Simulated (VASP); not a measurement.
## A slab model of blue phosphorene monolayer

Wanted: how blue phosphorene monolayer relaxes, and what it costs to take an electron out.

Calculated with VASP 6.6.1; PBE; plane waves and PAW (P).

### 1. Starting point

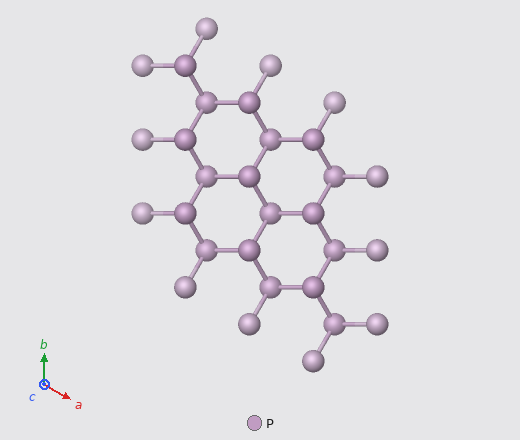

The starting structure, seen from above (phosphorus pink). 3×3×1 cells are drawn. Some periodic images of atoms are drawn too.

The cell holds 2 atoms: 2 P. Its edges and angles: a = 3.280 Å, b = 3.280 Å, c = 19.240 Å, α = 90.0°, β = 90.0°, γ = 120.0°. Vacuum lies along c.

Structure file:

```
P
1.0
     3.28000    0.00000    0.00000
    -1.64000    2.84056    0.00000
     0.00000    0.00000   19.24000
P
2
Direct
  0.66667 0.33333 0.46778
  0.33333 0.66667 0.53222
```

### 2. Relaxing the slab

The sheet's cell relaxes in its plane with the atoms, while the vacuum is kept.

Input file INCAR:

```
SYSTEM = P
PREC = Normal
ENCUT = 400
EDIFF = 1E-05
NELM = 120
ISMEAR = -1
SIGMA = 0.05
LREAL = .FALSE.
ALGO = Fast
GGA = PE
NBANDS = 11
LORBIT = 11
LWAVE = .FALSE.
LCHARG = .FALSE.
KPAR = 2
LASPH = .TRUE.
IBRION = 2
NSW = 40
ISIF = 3
EDIFFG = -0.02
POTIM = 0.4
IDIPOL = 3
LDIPOL = .TRUE.
DIPOL = 0.5 0.5 0.5
LATTICE_CONSTRAINTS = .TRUE. .TRUE. .FALSE.
```

Input file POSCAR:

```
P
1.0
    3.2800000000      0.0000000000      0.0000000000
   -1.6400000000      2.8405633244      0.0000000000
    0.0000000000      0.0000000000     19.2400000000
P
2
Direct
    0.6666666667      0.3333333333      0.4677754678
    0.3333333333      0.6666666667      0.5322245322
```

Input file KPOINTS:

```
Automatic mesh
0
Gamma
12 12 1
0 0 0
```

PAW data sets: P (PBE family, release 64).

Launch:

```sh
mpirun -np 2 vasp_std
```

What it wrote:

```text
[banner, memory and clock lines left out]
running    2 mpi-ranks, on    1 nodes
 distrk:  each k-point on    1 cores,    2 groups
 distr:  one band on    1 cores,    1 groups

 POSCAR found type information on POSCAR P
 POSCAR found :  1 types and       2 ions
 LDA part: xc-table for (Slater+PW92), standard interpolation
 POSCAR, INCAR and KPOINTS ok, starting setup
 FFT: planning ... GRIDC
 FFT: planning ... GRID_SOFT
 FFT: planning ... GRID
 WAVECAR not read
 entering main loop
       N       E                     dE             d eps       ncg     rms          rms(c)
DAV:   1     0.515858669051E+02    0.51586E+02   -0.29024E+03   418   0.506E+02
DAV:   2    -0.595515171451E+01   -0.57541E+02   -0.52389E+02   681   0.104E+02
DAV:   3    -0.107241863468E+02   -0.47690E+01   -0.47447E+01   534   0.364E+01
DAV:   4    -0.108265796677E+02   -0.10239E+00   -0.10236E+00   611   0.634E+00
DAV:   5    -0.108281353631E+02   -0.15557E-02   -0.15557E-02   620   0.636E-01    0.694E+00
RMM:   6    -0.107613010736E+02    0.66834E-01   -0.29695E-02   418   0.907E-01    0.418E+00
RMM:   7    -0.107322930043E+02    0.29008E-01   -0.73838E-02   418   0.147E+00    0.177E-01
RMM:   8    -0.107324594722E+02   -0.16647E-03   -0.59647E-03   422   0.549E-01    0.444E-02
RMM:   9    -0.107326060642E+02   -0.14659E-03   -0.13665E-03   436   0.251E-01    0.643E-02
RMM:  10    -0.107326106915E+02   -0.46272E-05   -0.21869E-04   450   0.105E-01    0.106E-01
RMM:  11    -0.107327038757E+02   -0.93184E-04   -0.12500E-04   403   0.636E-02    0.112E-02
RMM:  12    -0.107327314221E+02   -0.27546E-04   -0.34121E-05   372   0.329E-02    0.714E-03
RMM:  13    -0.107328085388E+02   -0.77117E-04   -0.12650E-05   331   0.196E-02    0.116E-02
RMM:  14    -0.107328297951E+02   -0.21256E-04   -0.63724E-06   326   0.119E-02    0.112E-02
RMM:  15    -0.107328453266E+02   -0.15531E-04   -0.22743E-06   302   0.753E-03    0.508E-03
RMM:  16    -0.107328492223E+02   -0.38957E-05   -0.60418E-07   253   0.489E-03
   1 F= -.10732849E+02 E0= -.10732849E+02  d E =-.107328E+02
 curvature:   0.00 expect dE= 0.000E+00 dE for cont linesearch  0.000E+00
 trial: gam= 0.00000 g(F)=  0.277E-03 g(S)=  0.108E-03 ort = 0.000E+00 (trialstep = 0.100E+01)
 search vector abs. value=  0.385E-03
 bond charge predicted
       N       E                     dE             d eps       ncg     rms          rms(c)
DAV:   1    -0.107329342631E+02   -0.88937E-04   -0.93573E-03   540   0.529E-01    0.838E-02
RMM:   2    -0.107329531385E+02   -0.18875E-04   -0.43784E-04   418   0.146E-01    0.414E-02
RMM:   3    -0.107329521864E+02    0.95210E-06   -0.10058E-04   420   0.765E-02    0.989E-03
RMM:   4    -0.107329547327E+02   -0.25463E-05   -0.20350E-05   324   0.366E-02
   2 F= -.10732955E+02 E0= -.10732955E+02  d E =-.105510E-03
 trial-energy change:   -0.000106  1 .order   -0.000093   -0.000385    0.000198
 step:   0.6598(harm=  0.6598)  dis= 0.00152  next Energy=   -10.732976 (dE=-0.127E-03)
 bond charge predicted
       N       E                     dE             d eps       ncg     rms          rms(c)
DAV:   1    -0.107329844555E+02   -0.32269E-04   -0.11229E-03   519   0.185E-01    0.257E-02
RMM:   2    -0.107329873513E+02   -0.28958E-05   -0.50241E-05   380   0.497E-02
   3 F= -.10732987E+02 E0= -.10732987E+02  d E =-.138129E-03
 curvature:  -0.33 expect dE=-0.267E-05 dE for cont linesearch -0.329E-06
 trial: gam=-0.02983 g(F)=  0.510E-05 g(S)=  0.300E-05 ort = 0.196E-04 (trialstep = 0.932E+00)
 search vector abs. value=  0.727E-05
 reached required accuracy - stopping structural energy minimisation
```

The job ended after 12 s (2 MPI ranks of AMD EPYC 7R43, shared host; peak memory 0.27 GiB; 20 s of CPU time).

Lines that name or quote the potential files are left out of all logs, and their timing lines are given in words.

Parts of OUTCAR (step 2):

```text
ion  position               nearest neighbor table
   1  0.667  0.333  0.468-   2 2.26   2 2.26   2 2.26
   2  0.333  0.667  0.532-   1 2.26   1 2.26   1 2.26

  LATTYP: Found a hexagonal cell.
 ALAT       =     3.2800000000
 C/A-ratio  =     5.8658536585

 Subroutine GETGRP returns: Found 12 space group operations
 (whereof 12 operations were pure point group operations)

The static configuration has the point symmetry D_3d.

 Found     19 irreducible k-points:

   k-points           NKPTS =     19   k-points in BZ     NKDIM =     19   number of bands    NBANDS=     11

   dimension x,y,z NGX =    16 NGY =   16 NGZ =   96
   dimension x,y,z NGXF=    32 NGYF=   32 NGZF=  192

   ENCUT  =  400.0 eV  29.40 Ry    5.42 a.u.   5.35  5.35 31.38*2*pi/ulx,y,z

   NELECT =      10.0000    total number of electrons

 k-points in reciprocal lattice and weights: Automatic mesh
   0.00000000  0.00000000  0.00000000       0.007
   0.08333333  0.00000000  0.00000000       0.042
   0.16666667  0.00000000  0.00000000       0.042
   0.25000000  0.00000000  0.00000000       0.042
   0.33333333  0.00000000  0.00000000       0.042
   0.41666667  0.00000000  0.00000000       0.042
   0.50000000  0.00000000  0.00000000       0.021
   0.08333333  0.08333333  0.00000000       0.042
   0.16666667  0.08333333  0.00000000       0.083
[...]
0.33333333  0.25000000  0.00000000       0.083
   0.33333333  0.33333333  0.00000000       0.014

 dipolmoment           0.000000      0.000000      0.000000 electrons x Angstroem

 average (electrostatic) potential at core
       1 -91.8119       2 -91.8119

 E-fermi :  -2.7567

 k-point     1 :       0.0000    0.0000    0.0000
  band No.  band energies     occupation
      1     -17.8560      2.00000
      2     -10.1498      2.00000
      3      -4.1429      2.00000
      4      -3.8671      2.00000
      5      -3.8671      2.00000
      6       0.0779      0.00000
      7       0.1738      0.00000
      8       0.1738      0.00000
      9       1.6293      0.00000
     10       2.1279      0.00000
    ...

 k-point     2 :       0.0833    0.0000    0.0000
  band No.  band energies     occupation
      1     -17.7440      2.00000
      2     -10.0750      2.00000
      3      -4.7482      2.00000
      4      -4.1156      2.00000
      5      -4.0780      2.00000
      6      -0.1398      0.00000
      7       0.4920      0.00000
      8       0.9303      0.00000
      9       1.7736      0.00000
     10       2.2437      0.00000
    ...

 k-point     3 :       0.1667    0.0000    0.0000
  band No.  band energies     occupation
      1     -17.4104      2.00000
      2      -9.8962      2.00000
      3      -6.3342      2.00000
      4      -4.6522      2.00000
      5      -3.9138      2.00000
      6      -0.8090      0.00000
      7       1.1343      0.00000
      8       1.8998      0.00000
      9       2.1765      0.00000
     10       2.6677      0.00000
    ...

  Total        0.0088118      0.0088118      0.0072598      0.0000000      0.0000000      0.0000000
  in kB        0.0788634      0.0788634      0.0649737      0.0000000      0.0000000      0.0000000
  external PRESSURE =       0.0742335 kB  Pullay stress =       0.0000000 kB

  energy-cutoff  :      400.00
  volume of cell :      179.02
      direct lattice vectors                 reciprocal lattice vectors
     3.277790424  0.000000000  0.000000000     0.305083569  0.176140081  0.000000000
    -1.638895212  2.838649775  0.000000000     0.000000000  0.352280161  0.000000000
     0.000000000  0.000000000 19.240000000     0.000000000  0.000000000  0.051975052

 POSITION                                       TOTAL-FORCE (eV/Angst)
 -----------------------------------------------------------------------------------
      1.63890      0.94622      9.00152        -0.000000      0.000000      0.008131
     -0.00000      1.89243     10.23848         0.000000     -0.000000     -0.008131
 -----------------------------------------------------------------------------------
    total drift:                                0.000000      0.000000     -0.000000

  FREE ENERGIE OF THE ION-ELECTRON SYSTEM (eV)
  ---------------------------------------------------
  free  energy   TOTEN  =       -10.7329873513 eV

  energy  without entropy=      -10.7329873501  energy(sigma->0) =      -10.73298735

 reached required accuracy - stopping structural energy minimisation

 vacuum level on the upper side and lower side of the slab         2.290         2.290

 total charge
# of ion       s       p       d       tot
------------------------------------------
    1        1.096   1.356   0.000   2.452
    2        1.096   1.356   0.000   2.452
--------------------------------------------------
tot          2.192   2.712   0.000   4.904

[... 3 further parts left out ...]
```

The gap is read on the k-mesh alone, so it is an upper bound where the band edges lie off the mesh. The run keeps the 12 symmetry operations of its start, so it cannot find a distortion of lower symmetry.

Little changed from the start: no atom moved by 0.005 Å and no cell edge by 0.1 %.

This step gave:

```yaml
electronic_cycles: 22
electrons: 10
free_energy_toten: -10.73 eV
fermi_energy: -2.757 eV
metallic: no
dipole_moment: 0, 0, 0 e·Å
gap_on_the_k_mesh: 1.960 eV
least_direct_gap_on_the_k_mesh: 2.226 eV
```

The run ended after 3 ionic steps, 0.000 eV below its first step, once forces and stress met EDIFFG = -0.02.

[end of part 1 of 3]

[Lines on the potential files, build, host, timing and source positions are cut from VASP's logs without a mark.]

[Logs are printed without paths, hosts, clocks, repeated set-up lines and the standing remarks that a program may print on its own settings, such as how far it seeks lower states.]

[Hosts, paths, dates, database ids (printed as entryN), source tags and the programs' standing remarks are cut or masked in the printed files.]

[Runs that stopped without an error message from VASP are left out.]

[In band tables of VASP the shares of atoms and orbitals are scaled to a sum of 1 inside the atoms' spheres.]
